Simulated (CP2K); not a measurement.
# C2H6AlN (SMILES CC#[N+][AlH3-]) at GFN2-xTB

Aim: the energy change on altering one bond length of C2H6AlN at GFN2-xTB, from 2 runs. 

Program for the calculation: CP2K 2026.2.

6 further runs of the same task are left out: 2 that didn't finish, 4 set aside as unsound or not needed.

### Step 1. The structure to begin with

The species is C2H6AlN (10 atoms), meant as a singlet with charge 0. SMILES: `CC#[N+][AlH3-]`. The coordinates come from a PBE0-D4/def2-TZVP relaxation.

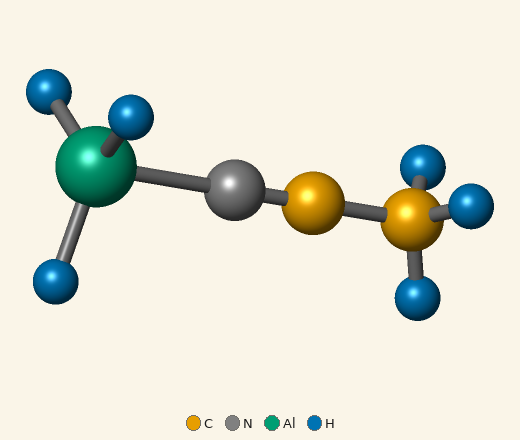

The structure, seen from a chosen angle (carbon amber, nitrogen grey, aluminium teal, hydrogen blue).

### Step 2. A single-point energy at GFN2-xTB

The input, qs.inp:

```
&GLOBAL
  PROJECT_NAME qs
  RUN_TYPE ENERGY
  PRINT_LEVEL MEDIUM
&END

&FORCE_EVAL
  METHOD Quickstep
  &DFT
    ! Quickstep
    &QS
      METHOD XTB
      EPS_DEFAULT 1.0E-10
      &XTB
        GFN_TYPE TBLITE
        &TBLITE
          METHOD GFN2
        &END
        CHECK_ATOMIC_CHARGES F
      &END
    &END
    ! cluster boundary conditions
    &POISSON
      PERIODIC NONE
      POISSON_SOLVER ANALYTIC
    &END
    ! SCF settings
    &SCF
      SCF_GUESS ATOMIC
      EPS_SCF 1.0E-06
      MAX_SCF 150
      ADDED_MOS 8
      &DIAGONALIZATION
        ALGORITHM STANDARD
      &END
      &MIXING
        METHOD DIRECT_P_MIXING
        ALPHA 0.4
      &END
      &SMEAR ON
        METHOD FERMI_DIRAC
        ELECTRONIC_TEMPERATURE [K] 300
      &END
    &END
    &PRINT
      &MOMENTS
        PERIODIC F
        REFERENCE COM
        MAX_MOMENT 1
      &END
      &MO ON
        ENERGIES T
        OCCUPATION_NUMBERS T
        NDIGITS 6
        &EACH
          QS_SCF 0
        &END
        ADD_LAST NUMERIC
      &END
      &HIRSHFELD OFF
      &END
    &END
  &END
  ! atoms, cell and kinds
  &SUBSYS
    ! box in angstrom
    &CELL
      ABC 12.4 13.2 12.6
      PERIODIC NONE
    &END
    &COORD
      C     -0.999500     1.544300    -1.216600
      C     -0.344500     0.533500    -0.424400
      N      0.175300    -0.267700     0.204000
      Al     1.099600    -1.682300     1.317900
      H     -1.498900     2.258500    -0.560000
      H     -1.738400     1.077100    -1.869700
      H     -0.261100     2.069000    -1.825000
      H      0.538100    -2.991100     0.588600
      H      0.491000    -1.317100     2.752000
      H      2.621300    -1.275300     1.036200
    &END
    &TOPOLOGY
      &CENTER_COORDINATES
      &END
    &END
  &END
&END
```

Launch:

```console
OMP_NUM_THREADS=1 cp2k.psmp qs.inp > qs.out
```

The log of the run:

```text
CP2K| version string:                                       CP2K version 2026.2
[...]
 GLOBAL| Method name                                                        CP2K
[...]
 GLOBAL| Run type                                                         ENERGY
[...]
                             - Atoms:                                         10
[...]
                             - Spherical basis functions:                     27
[...]
 Number of electrons:                                                         22
[...]
  *** SCF run converged in    15 steps ***
[...]
  Fermi energy:                                                -0.31910836306343
[...]
 TB_DIPOLE| Moment [Debye]         -3.69889898       5.68205190      -4.46477093
 TB_DIPOLE| Derivative [a.u.]       0.00000000       0.00000000       0.00000000
[...]
 ENERGY| Total FORCE_EVAL ( QS ) energy [hartree]            -11.316361040114650
[...]
```

Run time: 2 s. Hardware: 1 thread of Intel Xeon at 2.50GHz (Skylake/Cascade Lake), shared host; peak memory 0.19 GiB.

### Step 3. The distorted shape at the same level

The input, calc.inp:

```
&GLOBAL
   PROJECT calc
   RUN_TYPE ENERGY
   PRINT_LEVEL MEDIUM
&END GLOBAL

&FORCE_EVAL
   METHOD Quickstep
   &DFT
      CHARGE 0
      MULTIPLICITY 1
      &QS
         METHOD XTB
         EPS_DEFAULT 1.0E-10
         &XTB
            GFN_TYPE TBLITE
            &TBLITE
               METHOD GFN2
            &END TBLITE
            CHECK_ATOMIC_CHARGES F
         &END XTB
      &END QS
      &POISSON
         PERIODIC NONE
         POISSON_SOLVER ANALYTIC
      &END POISSON
      &SCF
         SCF_GUESS ATOMIC
         EPS_SCF 1.0E-06
         MAX_SCF 150
         ADDED_MOS 8
         &DIAGONALIZATION
            ALGORITHM STANDARD
         &END DIAGONALIZATION
         &MIXING
            METHOD DIRECT_P_MIXING
            ALPHA 0.4
         &END MIXING
         &SMEAR ON
            METHOD FERMI_DIRAC
            ELECTRONIC_TEMPERATURE [K] 300
         &END SMEAR
      &END SCF
      &PRINT
         &MOMENTS
            PERIODIC F
            REFERENCE COM
            MAX_MOMENT 1
         &END MOMENTS
         &MO ON
            ENERGIES T
            OCCUPATION_NUMBERS T
            NDIGITS 6
            &EACH
               QS_SCF 0
            &END EACH
            ADD_LAST NUMERIC
         &END MO
         &HIRSHFELD OFF
         &END HIRSHFELD
      &END PRINT
   &END DFT
   &SUBSYS
      &CELL
         ABC [angstrom] 12.4 13.2 12.7
         PERIODIC NONE
      &END CELL
      &COORD
         C     -1.110281     1.465580    -1.125322
         C     -0.455281     0.454780    -0.333122
         N      0.064519    -0.346420     0.295278
         Al     0.988819    -1.761020     1.409178
         H     -1.609681     2.179780    -0.468722
         H     -1.849181     0.998380    -1.778422
         H     -0.261100     2.069000    -1.825000
         H      0.427319    -3.069820     0.679878
         H      0.380219    -1.395820     2.843278
         H      2.510519    -1.354020     1.127478
      &END COORD
      &TOPOLOGY
         &CENTER_COORDINATES
         &END CENTER_COORDINATES
      &END TOPOLOGY
   &END SUBSYS
&END FORCE_EVAL
```

Launch:

```console
OMP_NUM_THREADS=1 cp2k.psmp calc.inp > calc.out
```

The log of the run:

```text
CP2K| version string:                                       CP2K version 2026.2
[...]
 GLOBAL| Method name                                                        CP2K
[...]
 GLOBAL| Run type                                                         ENERGY
[...]
                             - Atoms:                                         10
[...]
                             - Spherical basis functions:                     27
[...]
 Number of electrons:                                                         22
[...]
  *** SCF run converged in    15 steps ***
[...]
  Fermi energy:                                                -0.32173621542998
[...]
 TB_DIPOLE| Moment [Debye]         -3.68601065       5.69490128      -4.47774129
 TB_DIPOLE| Derivative [a.u.]       0.00000000       0.00000000       0.00000000
[...]
 ENERGY| Total FORCE_EVAL ( QS ) energy [hartree]            -11.304833646728330
[...]
```

It took 1.7 s on 1 thread of Intel Xeon at 2.50GHz (Skylake/Cascade Lake), shared host; peak memory 0.19 GiB.

### Step 4. Results

At GFN2-xTB:

| quantity | value |
| --- | --- |
| first shape: total energy | -11.31636 Eh |
| first shape: dipole moment (from atomic charges alone) | 8.12 D |
| first shape: HOMO energy | -9.92 eV |
| first shape: LUMO energy | -7.77 eV |
| first shape: HOMO–LUMO gap | 2.15 eV |
| first shape: dispersion energy | -13.00 kJ/mol |
| distorted shape: total energy | -11.30483 Eh |
| distorted shape: dipole moment (from atomic charges alone) | 8.13 D |
| distorted shape: HOMO energy | -9.92 eV |
| distorted shape: LUMO energy | -7.86 eV |
| distorted shape: HOMO–LUMO gap | 2.06 eV |
| distorted shape: dispersion energy | -13.01 kJ/mol |
| energy change with the C1–H7 bond stretched from 1.091 to 1.255 Å | 0.314 eV |

With the C1–H7 bond stretched from 1.091 to 1.255 Å the energy rises by 0.31 eV (30.3 kJ/mol). The first shape isn't relaxed at this level, so the change isn't measured from a minimum. The dipole (first shape) comes from point charges on the atoms alone, without atomic dipoles, so it is partial. The dipole (distorted shape) comes from point charges on the atoms alone, without atomic dipoles, so it is partial.
